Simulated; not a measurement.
## A ladder of methods for SiH2Cl (chlorosilyl radical)

The species is SiH2Cl (4 atoms), meant as a doublet with charge 0. As SMILES, `[SiH2]Cl`. Geometry: relaxed at GFN2-xTB.

```xyz
4

Si   -0.2836    0.2377    0.1316
Cl    1.5977   -0.0596    0.8111
H    -1.0650   -0.9783    0.2633
H    -0.2491    0.8002   -1.2060
```

Quantity: the energy change with the Si1–H4 bond stretched from 1.451 to 3.629 Å, in eV. The values are calculated.

| level | kind | program | value (eV) | less FCI/STO-3G | CPU time (all runs) |
| --- | --- | --- | --- | --- | --- |
| USVWN5/STO-3G | LDA | unnamed code | 4.35 | +0.80 | 1.9 s |
| UBLYP/STO-3G | GGA | unnamed code | 3.82 | +0.27 | 3.6 s |
| UPBE0/STO-3G | global hybrid | unnamed code | 3.97 | +0.42 | 4.1 s |
| U-wB97M-V/STO-3G | range-separated hybrid | unnamed code | 3.90 | +0.35 | 34 s |
| UB2PLYP/STO-3G | double hybrid | unnamed code | 3.81 | +0.26 | 6 s |
| UMP2/STO-3G | perturbation theory | unnamed code | 3.64 | +0.09 | 0.67 s |
| UBCCD(T)/STO-3G | coupled cluster or CI | unnamed code | 3.55 | 0.00 | 0.97 s |
| UCCSD(T)/STO-3G | coupled cluster or CI | unnamed code | 3.55 | 0.00 | 0.86 s |
| FCI/STO-3G | exact in the basis | unnamed code | 3.55 | 0.00 | 1 s |

FCI/STO-3G is exact within its basis and frozen core, so for wave-function methods in that basis the difference is their error; functionals converge differently with the basis, so for them it is only a difference. The first shape isn't each level's own minimum. The values span 3.55 to 4.35 eV. Spin contamination of the reference (⟨S²⟩ at least 0.1 too high) touches UMP2/STO-3G, UBCCD(T)/STO-3G, UCCSD(T)/STO-3G. All rows use very small basis sets, so even the best lies far from the true value. CPU times are rough (shared hosts): they show what a rung costs within a factor of a few.

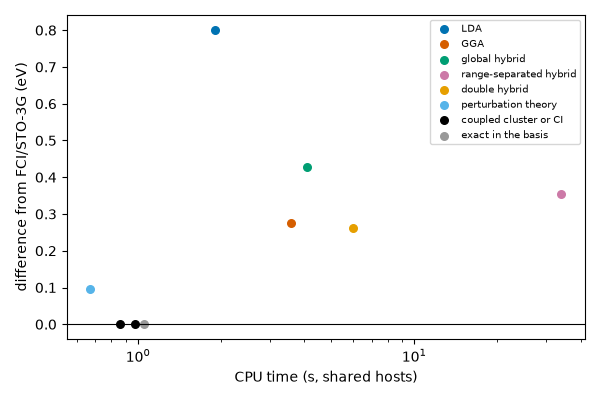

Difference from FCI/STO-3G against processor time, one point a level.

Hardware used for the timed runs behind this: one thread of AMD EPYC 7R43 (Zen 3). The machines were shared, and the program was a development build.
